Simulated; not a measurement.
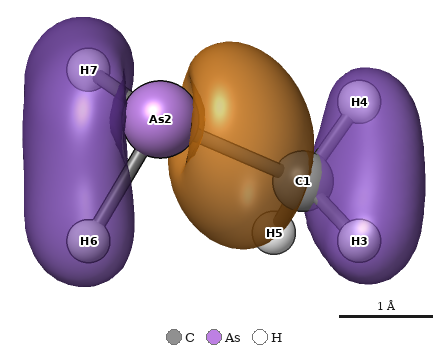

Figure. CH$_{5}$As. The HOMO−1 at ±0.15 Å⁻³ᐟ² (orange and purple are the two phases), seen at a tilt.

Method: RKS r2SCAN-D4/def2-TZVP.

Input file:

```
crystal:
  periodic: [false, false, false]
  atoms:
    - { symbol: C, position_ang: [-0.0136, -0.7793, -0.2234] }
    - { symbol: As, position_ang: [0.7436, 0.8114, 0.6704] }
    - { symbol: H, position_ang: [-0.2983, -1.5308, 0.4943] }
    - { symbol: H, position_ang: [0.7115, -1.1071, -1.0098] }
    - { symbol: H, position_ang: [-1.011, -0.4364, -0.7363] }
    - { symbol: H, position_ang: [-0.6142, 1.2344, 1.325] }
    - { symbol: H, position_ang: [0.5432, 1.7398, -0.5658] }
basis:
  gaussian: { orbitals: def2-TZVP }
hamiltonian:
  xc: r2scan
  dispersion: d4
relax:
  f_tol: 0.02
  max_steps: 50
output:
  orbitals: {}
```

Launched as:

```sh
dft run input.yaml --threads 2 --pin off --max-ram 3072MiB --backend cpu --events-out ev --progress --plain --runs-dir out
```

The fields are those of the run's last geometry, not of the input's.

Where does this orbital lie, and at what energy?

Answer. Its weight (Hirshfeld) is mainly on As2 (about 40 %), C1 (about 35 %), H6 (about 5 %) and H7 (about 5 %). Its energy is −8.50 eV.

The r2SCAN-D4/def2-TZVP relaxation behind this (7 atoms in its input) took 4.5 s (wall time) on 2 threads of AMD EPYC 9R45 (Zen 5), with a peak memory of 0.2 GiB. The host was shared, so the time is rough. The program was a development build.
